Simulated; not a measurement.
## Molecular dynamics, with input and output: SiNH$_{7}$ (part 1 of 3)

System: SiNH$_{7}$.
Method: RKS PBE0/def2-SVP.

It belongs to a series of runs on one base structure; here: dynamics from the highest image of the converged band. Figures and captions count atoms from 1; the log counts them from 0 in places.

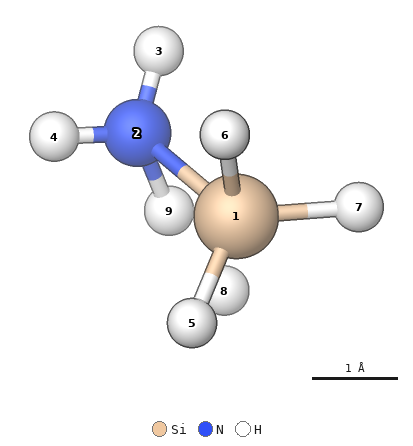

Figure 1. The starting structure (ball-and-stick view, seen at a tilt; atoms are numbered from 1 in the order of the input).

**Input**
```yaml
crystal:
  periodic: [false, false, false]
  atoms:
    - { symbol: Si, position_ang: [0.068954, -0.069721, 0.111741] }
    - { symbol: "N", position_ang: [0.14126, -0.266946, 2.003289] }
    - { symbol: H, position_ang: [-0.748126, -0.330102, 2.503658] }
    - { symbol: H, position_ang: [0.748022, 0.406001, 2.475659] }
    - { symbol: H, position_ang: [1.310977, 0.382706, -0.579623] }
    - { symbol: H, position_ang: [-0.736514, 1.226355, 0.166914] }
    - { symbol: H, position_ang: [-0.87053, -0.985123, -0.596374] }
    - { symbol: H, position_ang: [1.027822, -1.62664, 0.524141] }
    - { symbol: H, position_ang: [0.707335, -1.238728, 1.570096] }
basis:
  gaussian: { orbitals: def2-SVP }
hamiltonian:
  xc: pbe0
md:
  timestep: 0.5
  n_steps: 200
  ensemble: nve
  temperature: 300.0
  initial_velocities: maxwell_boltzmann
  seed: 10955
```

Run on 1 thread of AMD EPYC (Zen 3), 32 GiB of memory available, shared host.

Run as:
```bash
dft run input.yaml --threads 1 --pin off --max-ram 2048MiB --backend cpu --events-out ev --progress --plain --runs-dir out
```

**Output**
```
Engine: dft, x86_64-unknown-linux-gnu
Functional definition: PBE0
  parameter a = 0.25
  parameter kappa = 0.804
  parameter beta = 0.06672455060314922
  exchange = (1 - a)*pbe_x(kappa = kappa, mu = beta*pi^2/3) + a*exact_x
  correlation = pbe_c(beta = beta)
720 factors; integrals over basis functions are off by at most 3.6e-4 eV
mean field evaluation 1: about -9467.3563 eV, gradient 4.0e1 eV
mean field evaluation 2: about -9464.4394 eV, gradient 5.3e1 eV
mean field evaluation 4: about -9470.4474 eV, gradient 7.1e-1 eV
mean field evaluation 8: about -9470.4499 eV, gradient 4.6e-3 eV
mean field -9470.44994872 eV, -348.0326163138 hartree, gradient 2.5e-5 eV, S^2 0.000000; 0 other end points of the search recorded, 0 dependent functions left out
the calculation of the forces begins
reference -9470.44997365 eV, -348.0326172302 hartree; 14, 14 occupied and 53, 53 virtual orbitals, 720 factors
md step     0: t =     0.00 fs  T =   300.0 K  F+E_penalty+E_count = -9470.44994872 eV  E_kin = 0.271446 eV  conserved = -9470.17850272 eV  (21 SCF iters)
these checks for a lower state are left out or cut short: starts, cluster_reference, orbital_swaps, neighbouring_geometries, increment
720 factors; integrals over basis functions are off by at most 3.5e-4 eV
mean field evaluation 16: about -9470.4430 eV, gradient 2.8e-2 eV
mean field -9470.44303859 eV, -348.0323623714 hartree, gradient 2.3e-5 eV, S^2 0.000000; 0 other end points of the search recorded, 0 dependent functions left out
the calculation of the forces begins
reference -9470.44306351 eV, -348.0323632871 hartree; 14, 14 occupied and 53, 53 virtual orbitals, 720 factors
md step     1: t =     0.50 fs  T =   292.4 K  F+E_penalty+E_count = -9470.44303859 eV  E_kin = 0.264592 eV  conserved = -9470.17844691 eV  (22 SCF iters)
[... from here on the SCF iterations and repeated set-up lines of each step are left out, up to the last step ...]
md step     2: t =     1.00 fs  T =   271.9 K  F+E_penalty+E_count = -9470.42427955 eV  E_kin = 0.246026 eV  conserved = -9470.17825403 eV  (22 SCF iters)
md step     3: t =     1.50 fs  T =   241.9 K  F+E_penalty+E_count = -9470.39680565 eV  E_kin = 0.218835 eV  conserved = -9470.17797061 eV  (22 SCF iters)
md step     4: t =     2.00 fs  T =   207.2 K  F+E_penalty+E_count = -9470.36517457 eV  E_kin = 0.187517 eV  conserved = -9470.17765716 eV  (22 SCF iters)
md step     5: t =     2.50 fs  T =   173.5 K  F+E_penalty+E_count = -9470.33439747 eV  E_kin = 0.157021 eV  conserved = -9470.17737682 eV  (22 SCF iters)
md step     6: t =     3.00 fs  T =   145.6 K  F+E_penalty+E_count = -9470.30893917 eV  E_kin = 0.131757 eV  conserved = -9470.17718231 eV  (22 SCF iters)
md step     7: t =     3.50 fs  T =   126.8 K  F+E_penalty+E_count = -9470.29188186 eV  E_kin = 0.114776 eV  conserved = -9470.17710608 eV  (22 SCF iters)
md step     8: t =     4.00 fs  T =   118.6 K  F+E_penalty+E_count = -9470.28443953 eV  E_kin = 0.107292 eV  conserved = -9470.17714710 eV  (22 SCF iters)
md step     9: t =     4.50 fs  T =   120.2 K  F+E_penalty+E_count = -9470.28599544 eV  E_kin = 0.108727 eV  conserved = -9470.17726811 eV  (22 SCF iters)
md step    10: t =     5.00 fs  T =   129.6 K  F+E_penalty+E_count = -9470.29469109 eV  E_kin = 0.117283 eV  conserved = -9470.17740773 eV  (22 SCF iters)
md step    11: t =     5.50 fs  T =   144.6 K  F+E_penalty+E_count = -9470.30836728 eV  E_kin = 0.130860 eV  conserved = -9470.17750777 eV  (22 SCF iters)
md step    12: t =     6.00 fs  T =   163.5 K  F+E_penalty+E_count = -9470.32543851 eV  E_kin = 0.147895 eV  conserved = -9470.17754323 eV  (22 SCF iters)
md step    13: t =     6.50 fs  T =   185.4 K  F+E_penalty+E_count = -9470.34525612 eV  E_kin = 0.167720 eV  conserved = -9470.17753620 eV  (22 SCF iters)
md step    14: t =     7.00 fs  T =   210.3 K  F+E_penalty+E_count = -9470.36779130 eV  E_kin = 0.190258 eV  conserved = -9470.17753286 eV  (22 SCF iters)
md step    15: t =     7.50 fs  T =   238.1 K  F+E_penalty+E_count = -9470.39296602 eV  E_kin = 0.215404 eV  conserved = -9470.17756237 eV  (22 SCF iters)
md step    16: t =     8.00 fs  T =   268.2 K  F+E_penalty+E_count = -9470.42024929 eV  E_kin = 0.242641 eV  conserved = -9470.17760863 eV  (22 SCF iters)
md step    17: t =     8.50 fs  T =   299.8 K  F+E_penalty+E_count = -9470.44892749 eV  E_kin = 0.271303 eV  conserved = -9470.17762425 eV  (22 SCF iters)
md step    18: t =     9.00 fs  T =   333.0 K  F+E_penalty+E_count = -9470.47885093 eV  E_kin = 0.301276 eV  conserved = -9470.17757527 eV  (22 SCF iters)
md step    19: t =     9.50 fs  T =   368.6 K  F+E_penalty+E_count = -9470.51099293 eV  E_kin = 0.333509 eV  conserved = -9470.17748372 eV  (22 SCF iters)
md step    20: t =    10.00 fs  T =   408.7 K  F+E_penalty+E_count = -9470.54719888 eV  E_kin = 0.369761 eV  conserved = -9470.17743830 eV  (21 SCF iters)
md step    21: t =    10.50 fs  T =   454.7 K  F+E_penalty+E_count = -9470.58897966 eV  E_kin = 0.411418 eV  conserved = -9470.17756185 eV  (21 SCF iters)
md step    22: t =    11.00 fs  T =   506.1 K  F+E_penalty+E_count = -9470.63586325 eV  E_kin = 0.457937 eV  conserved = -9470.17792629 eV  (21 SCF iters)
md step    23: t =    11.50 fs  T =   559.4 K  F+E_penalty+E_count = -9470.68460005 eV  E_kin = 0.506191 eV  conserved = -9470.17840890 eV  (21 SCF iters)
md step    24: t =    12.00 fs  T =   610.8 K  F+E_penalty+E_count = -9470.73124646 eV  E_kin = 0.552668 eV  conserved = -9470.17857816 eV  (21 SCF iters)
md step    25: t =    12.50 fs  T =   662.5 K  F+E_penalty+E_count = -9470.77733334 eV  E_kin = 0.599419 eV  conserved = -9470.17791450 eV  (21 SCF iters)
md step    26: t =    13.00 fs  T =   728.9 K  F+E_penalty+E_count = -9470.83618084 eV  E_kin = 0.659558 eV  conserved = -9470.17662316 eV  (21 SCF iters)
md step    27: t =    13.50 fs  T =   831.1 K  F+E_penalty+E_count = -9470.92812467 eV  E_kin = 0.752017 eV  conserved = -9470.17610759 eV  (22 SCF iters)
md step    28: t =    14.00 fs  T =   975.7 K  F+E_penalty+E_count = -9471.06025024 eV  E_kin = 0.882799 eV  conserved = -9470.17745084 eV  (22 SCF iters)
md step    29: t =    14.50 fs  T =  1141.1 K  F+E_penalty+E_count = -9471.21212912 eV  E_kin = 1.032455 eV  conserved = -9470.17967431 eV  (22 SCF iters)
md step    30: t =    15.00 fs  T =  1291.6 K  F+E_penalty+E_count = -9471.34969437 eV  E_kin = 1.168691 eV  conserved = -9470.18100363 eV  (22 SCF iters)
md step    31: t =    15.50 fs  T =  1403.5 K  F+E_penalty+E_count = -9471.45082166 eV  E_kin = 1.269945 eV  conserved = -9470.18087699 eV  (22 SCF iters)
md step    32: t =    16.00 fs  T =  1475.6 K  F+E_penalty+E_count = -9471.51502458 eV  E_kin = 1.335159 eV  conserved = -9470.17986532 eV  (22 SCF iters)
md step    33: t =    16.50 fs  T =  1522.4 K  F+E_penalty+E_count = -9471.55623083 eV  E_kin = 1.377536 eV  conserved = -9470.17869451 eV  (22 SCF iters)
md step    34: t =    17.00 fs  T =  1562.9 K  F+E_penalty+E_count = -9471.59190943 eV  E_kin = 1.414124 eV  conserved = -9470.17778537 eV  (21 SCF iters)
md step    35: t =    17.50 fs  T =  1612.3 K  F+E_penalty+E_count = -9471.63609495 eV  E_kin = 1.458802 eV  conserved = -9470.17729285 eV  (21 SCF iters)
md step    36: t =    18.00 fs  T =  1679.0 K  F+E_penalty+E_count = -9471.69643105 eV  E_kin = 1.519148 eV  conserved = -9470.17728301 eV  (21 SCF iters)
md step    37: t =    18.50 fs  T =  1762.8 K  F+E_penalty+E_count = -9471.77287109 eV  E_kin = 1.595033 eV  conserved = -9470.17783838 eV  (21 SCF iters)
md step    38: t =    19.00 fs  T =  1854.1 K  F+E_penalty+E_count = -9471.85659867 eV  E_kin = 1.677607 eV  conserved = -9470.17899157 eV  (22 SCF iters)
md step    39: t =    19.50 fs  T =  1933.9 K  F+E_penalty+E_count = -9471.93024595 eV  E_kin = 1.749786 eV  conserved = -9470.18045971 eV  (21 SCF iters)
md step    40: t =    20.00 fs  T =  1980.5 K  F+E_penalty+E_count = -9471.97329843 eV  E_kin = 1.791978 eV  conserved = -9470.18132007 eV  (22 SCF iters)
md step    41: t =    20.50 fs  T =  1985.3 K  F+E_penalty+E_count = -9471.97660525 eV  E_kin = 1.796320 eV  conserved = -9470.18028553 eV  (21 SCF iters)
md step    42: t =    21.00 fs  T =  1969.8 K  F+E_penalty+E_count = -9471.95978501 eV  E_kin = 1.782305 eV  conserved = -9470.17748004 eV  (22 SCF iters)
md step    43: t =    21.50 fs  T =  1978.0 K  F+E_penalty+E_count = -9471.96562441 eV  E_kin = 1.789725 eV  conserved = -9470.17589902 eV  (22 SCF iters)
md step    44: t =    22.00 fs  T =  2032.2 K  F+E_penalty+E_count = -9472.01663441 eV  E_kin = 1.838784 eV  conserved = -9470.17784995 eV  (22 SCF iters)
md step    45: t =    22.50 fs  T =  2103.4 K  F+E_penalty+E_count = -9472.08420202 eV  E_kin = 1.903158 eV  conserved = -9470.18104407 eV  (22 SCF iters)
md step    46: t =    23.00 fs  T =  2141.0 K  F+E_penalty+E_count = -9472.11954098 eV  E_kin = 1.937222 eV  conserved = -9470.18231884 eV  (21 SCF iters)
md step    47: t =    23.50 fs  T =  2120.0 K  F+E_penalty+E_count = -9472.09958213 eV  E_kin = 1.918202 eV  conserved = -9470.18138037 eV  (21 SCF iters)
md step    48: t =    24.00 fs  T =  2050.7 K  F+E_penalty+E_count = -9472.03500747 eV  E_kin = 1.855499 eV  conserved = -9470.17950870 eV  (22 SCF iters)
md step    49: t =    24.50 fs  T =  1961.9 K  F+E_penalty+E_count = -9471.95293647 eV  E_kin = 1.775183 eV  conserved = -9470.17775385 eV  (22 SCF iters)
md step    50: t =    25.00 fs  T =  1882.9 K  F+E_penalty+E_count = -9471.88030235 eV  E_kin = 1.703693 eV  conserved = -9470.17660958 eV  (22 SCF iters)
md step    51: t =    25.50 fs  T =  1833.4 K  F+E_penalty+E_count = -9471.83511490 eV  E_kin = 1.658864 eV  conserved = -9470.17625103 eV  (22 SCF iters)
md step    52: t =    26.00 fs  T =  1819.5 K  F+E_penalty+E_count = -9471.82302840 eV  E_kin = 1.646306 eV  conserved = -9470.17672214 eV  (22 SCF iters)
md step    53: t =    26.50 fs  T =  1833.1 K  F+E_penalty+E_count = -9471.83654277 eV  E_kin = 1.658585 eV  conserved = -9470.17795825 eV  (22 SCF iters)
md step    54: t =    27.00 fs  T =  1853.2 K  F+E_penalty+E_count = -9471.85650044 eV  E_kin = 1.676854 eV  conserved = -9470.17964604 eV  (21 SCF iters)
md step    55: t =    27.50 fs  T =  1853.4 K  F+E_penalty+E_count = -9471.85797763 eV  E_kin = 1.677026 eV  conserved = -9470.18095200 eV  (22 SCF iters)
md step    56: t =    28.00 fs  T =  1816.4 K  F+E_penalty+E_count = -9471.82402766 eV  E_kin = 1.643497 eV  conserved = -9470.18053062 eV  (21 SCF iters)
md step    57: t =    28.50 fs  T =  1754.2 K  F+E_penalty+E_count = -9471.76511662 eV  E_kin = 1.587279 eV  conserved = -9470.17783736 eV  (22 SCF iters)
md step    58: t =    29.00 fs  T =  1711.2 K  F+E_penalty+E_count = -9471.72356238 eV  E_kin = 1.548344 eV  conserved = -9470.17521791 eV  (22 SCF iters)
md step    59: t =    29.50 fs  T =  1725.8 K  F+E_penalty+E_count = -9471.73754871 eV  E_kin = 1.561543 eV  conserved = -9470.17600534 eV  (22 SCF iters)
md step    60: t =    30.00 fs  T =  1786.4 K  F+E_penalty+E_count = -9471.79564433 eV  E_kin = 1.616367 eV  conserved = -9470.17927738 eV  (22 SCF iters)
md step    61: t =    30.50 fs  T =  1843.1 K  F+E_penalty+E_count = -9471.84909860 eV  E_kin = 1.667659 eV  conserved = -9470.18143993 eV  (22 SCF iters)
md step    62: t =    31.00 fs  T =  1857.8 K  F+E_penalty+E_count = -9471.86224059 eV  E_kin = 1.680959 eV  conserved = -9470.18128152 eV  (21 SCF iters)
md step    63: t =    31.50 fs  T =  1827.6 K  F+E_penalty+E_count = -9471.83351633 eV  E_kin = 1.653665 eV  conserved = -9470.17985089 eV  (22 SCF iters)
md step    64: t =    32.00 fs  T =  1773.2 K  F+E_penalty+E_count = -9471.78274458 eV  E_kin = 1.604456 eV  conserved = -9470.17828843 eV  (22 SCF iters)
md step    65: t =    32.50 fs  T =  1720.4 K  F+E_penalty+E_count = -9471.73379378 eV  E_kin = 1.556676 eV  conserved = -9470.17711768 eV  (22 SCF iters)
md step    66: t =    33.00 fs  T =  1689.7 K  F+E_penalty+E_count = -9471.70532565 eV  E_kin = 1.528834 eV  conserved = -9470.17649208 eV  (22 SCF iters)
md step    67: t =    33.50 fs  T =  1692.0 K  F+E_penalty+E_count = -9471.70742690 eV  E_kin = 1.530926 eV  conserved = -9470.17650070 eV  (22 SCF iters)
md step    68: t =    34.00 fs  T =  1727.0 K  F+E_penalty+E_count = -9471.73989532 eV  E_kin = 1.562645 eV  conserved = -9470.17724986 eV  (23 SCF iters)
md step    69: t =    34.50 fs  T =  1781.9 K  F+E_penalty+E_count = -9471.79095383 eV  E_kin = 1.612256 eV  conserved = -9470.17869812 eV  (22 SCF iters)
md step    70: t =    35.00 fs  T =  1833.0 K  F+E_penalty+E_count = -9471.83887625 eV  E_kin = 1.658575 eV  conserved = -9470.18030116 eV  (21 SCF iters)
md step    71: t =    35.50 fs  T =  1857.5 K  F+E_penalty+E_count = -9471.86151478 eV  E_kin = 1.680726 eV  conserved = -9470.18078869 eV  (21 SCF iters)
md step    72: t =    36.00 fs  T =  1852.7 K  F+E_penalty+E_count = -9471.85539888 eV  E_kin = 1.676360 eV  conserved = -9470.17903843 eV  (21 SCF iters)
md step    73: t =    36.50 fs  T =  1849.1 K  F+E_penalty+E_count = -9471.84941781 eV  E_kin = 1.673069 eV  conserved = -9470.17634921 eV  (22 SCF iters)
md step    74: t =    37.00 fs  T =  1886.2 K  F+E_penalty+E_count = -9471.88291605 eV  E_kin = 1.706699 eV  conserved = -9470.17621698 eV  (22 SCF iters)
md step    75: t =    37.50 fs  T =  1965.1 K  F+E_penalty+E_count = -9471.95721052 eV  E_kin = 1.778075 eV  conserved = -9470.17913578 eV  (22 SCF iters)
md step    76: t =    38.00 fs  T =  2041.8 K  F+E_penalty+E_count = -9472.02915168 eV  E_kin = 1.847470 eV  conserved = -9470.18168179 eV  (22 SCF iters)
md step    77: t =    38.50 fs  T =  2073.6 K  F+E_penalty+E_count = -9472.05805427 eV  E_kin = 1.876233 eV  conserved = -9470.18182152 eV  (21 SCF iters)
md step    78: t =    39.00 fs  T =  2052.6 K  F+E_penalty+E_count = -9472.03751151 eV  E_kin = 1.857204 eV  conserved = -9470.18030749 eV  (21 SCF iters)
md step    79: t =    39.50 fs  T =  1999.5 K  F+E_penalty+E_count = -9471.98767871 eV  E_kin = 1.809178 eV  conserved = -9470.17850062 eV  (22 SCF iters)
md step    80: t =    40.00 fs  T =  1943.2 K  F+E_penalty+E_count = -9471.93540040 eV  E_kin = 1.758234 eV  conserved = -9470.17716617 eV  (22 SCF iters)
md step    81: t =    40.50 fs  T =  1906.3 K  F+E_penalty+E_count = -9471.90142600 eV  E_kin = 1.724882 eV  conserved = -9470.17654350 eV  (21 SCF iters)
md step    82: t =    41.00 fs  T =  1899.8 K  F+E_penalty+E_count = -9471.89564072 eV  E_kin = 1.718982 eV  conserved = -9470.17665846 eV  (22 SCF iters)
md step    83: t =    41.50 fs  T =  1921.6 K  F+E_penalty+E_count = -9471.91617683 eV  E_kin = 1.738694 eV  conserved = -9470.17748261 eV  (22 SCF iters)
md step    84: t =    42.00 fs  T =  1957.4 K  F+E_penalty+E_count = -9471.95001314 eV  E_kin = 1.771120 eV  conserved = -9470.17889292 eV  (22 SCF iters)
md step    85: t =    42.50 fs  T =  1984.1 K  F+E_penalty+E_count = -9471.97566754 eV  E_kin = 1.795232 eV  conserved = -9470.18043545 eV  (22 SCF iters)
md step    86: t =    43.00 fs  T =  1978.6 K  F+E_penalty+E_count = -9471.97134824 eV  E_kin = 1.790293 eV  conserved = -9470.18105475 eV  (22 SCF iters)
md step    87: t =    43.50 fs  T =  1936.1 K  F+E_penalty+E_count = -9471.93140147 eV  E_kin = 1.751864 eV  conserved = -9470.17953736 eV  (22 SCF iters)
md step    88: t =    44.00 fs  T =  1885.2 K  F+E_penalty+E_count = -9471.88222298 eV  E_kin = 1.705747 eV  conserved = -9470.17647602 eV  (22 SCF iters)
md step    89: t =    44.50 fs  T =  1872.9 K  F+E_penalty+E_count = -9471.86986697 eV  E_kin = 1.694618 eV  conserved = -9470.17524928 eV  (21 SCF iters)
md step    90: t =    45.00 fs  T =  1916.5 K  F+E_penalty+E_count = -9471.91177662 eV  E_kin = 1.734106 eV  conserved = -9470.17767077 eV  (21 SCF iters)
md step    91: t =    45.50 fs  T =  1980.2 K  F+E_penalty+E_count = -9471.97261387 eV  E_kin = 1.791750 eV  conserved = -9470.18086399 eV  (22 SCF iters)
md step    92: t =    46.00 fs  T =  2012.9 K  F+E_penalty+E_count = -9472.00323318 eV  E_kin = 1.821335 eV  conserved = -9470.18189800 eV  (22 SCF iters)
md step    93: t =    46.50 fs  T =  1992.9 K  F+E_penalty+E_count = -9471.98405440 eV  E_kin = 1.803185 eV  conserved = -9470.18086971 eV  (22 SCF iters)
md step    94: t =    47.00 fs  T =  1932.3 K  F+E_penalty+E_count = -9471.92747743 eV  E_kin = 1.748349 eV  conserved = -9470.17912830 eV  (22 SCF iters)
md step    95: t =    47.50 fs  T =  1858.4 K  F+E_penalty+E_count = -9471.85909395 eV  E_kin = 1.681483 eV  conserved = -9470.17761093 eV  (22 SCF iters)
md step    96: t =    48.00 fs  T =  1796.9 K  F+E_penalty+E_count = -9471.80257758 eV  E_kin = 1.625904 eV  conserved = -9470.17667370 eV  (22 SCF iters)
md step    97: t =    48.50 fs  T =  1764.5 K  F+E_penalty+E_count = -9471.77297682 eV  E_kin = 1.596564 eV  conserved = -9470.17641233 eV  (22 SCF iters)
md step    98: t =    49.00 fs  T =  1765.7 K  F+E_penalty+E_count = -9471.77452372 eV  E_kin = 1.597650 eV  conserved = -9470.17687373 eV  (22 SCF iters)
md step    99: t =    49.50 fs  T =  1792.4 K  F+E_penalty+E_count = -9471.79986916 eV  E_kin = 1.621816 eV  conserved = -9470.17805339 eV  (22 SCF iters)
md step   100: t =    50.00 fs  T =  1824.8 K  F+E_penalty+E_count = -9471.83082467 eV  E_kin = 1.651157 eV  conserved = -9470.17966763 eV  (22 SCF iters)
md step   101: t =    50.50 fs  T =  1838.0 K  F+E_penalty+E_count = -9471.84391709 eV  E_kin = 1.663098 eV  conserved = -9470.18081895 eV  (22 SCF iters)
md step   102: t =    51.00 fs  T =  1817.8 K  F+E_penalty+E_count = -9471.82493292 eV  E_kin = 1.644806 eV  conserved = -9470.18012691 eV  (22 SCF iters)
md step   103: t =    51.50 fs  T =  1780.4 K  F+E_penalty+E_count = -9471.78826930 eV  E_kin = 1.610910 eV  conserved = -9470.17735886 eV  (22 SCF iters)
md step   104: t =    52.00 fs  T =  1769.7 K  F+E_penalty+E_count = -9471.77655071 eV  E_kin = 1.601259 eV  conserved = -9470.17529183 eV  (22 SCF iters)
md step   105: t =    52.50 fs  T =  1815.4 K  F+E_penalty+E_count = -9471.81942299 eV  E_kin = 1.642621 eV  conserved = -9470.17680223 eV  (22 SCF iters)
md step   106: t =    53.00 fs  T =  1895.0 K  F+E_penalty+E_count = -9471.89472301 eV  E_kin = 1.714592 eV  conserved = -9470.18013144 eV  (22 SCF iters)
```

Cost: the PBE0/def2-SVP dynamics run behind this (9 atoms in its input) took 4.7 min of wall time on one thread of AMD EPYC 7R43 (Zen 3). The machine was shared, so the time is rough. The program was a development build.
